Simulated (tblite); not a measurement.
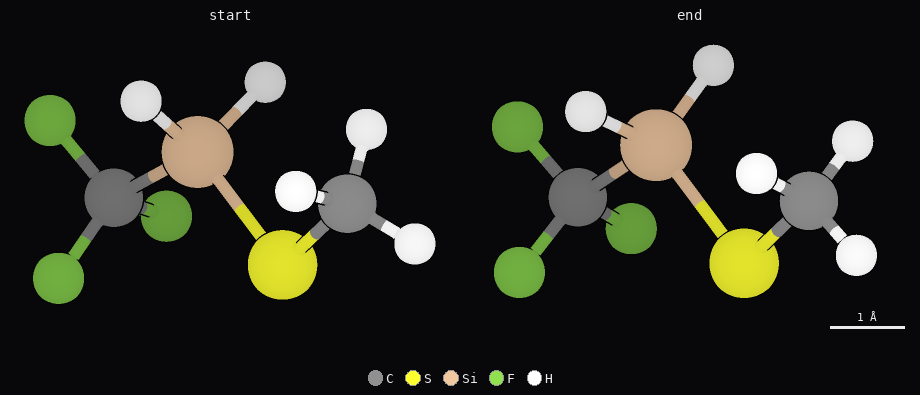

The structure of C2H5F3SSi before (left) and after (right) a relaxation, at one scale.

The picture is a ball-and-stick view, seen from a free direction.

Method: GFN2-xTB geometry optimisation, gas phase (tblite 0.8.0). 

> Describe what moved and what it gained.

The atom that moves furthest after the best rigid fit is an H atom (0.41 Å). By element the largest moves are H 0.41 Å, F 0.21 Å, Si 0.18 Å, C 0.13 Å, S 0.09 Å. Among the contacts that change: C–Si 1.856 → 1.933 Å, C–F 1.392 → 1.350 Å, C–H 1.120 → 1.084 Å, C–F 1.362 → 1.344 Å. Bond angles that change, for instance: S–Si–C 113.7° → 106.0°, C–S–Si 105.1° → 99.2°, S–C–H 104.3° → 109.7°. Among other motions, groups turn about C–S by about 20°. Over 74 geometry steps the energy falls by 8.98 kcal/mol.

Cost: the GFN2-xTB geometry optimisation behind this (12 atoms in its input) took 0.7 s on one thread of Arm Neoverse N1, with a peak memory of 0.18 GiB. The host was shared, so the time is rough.
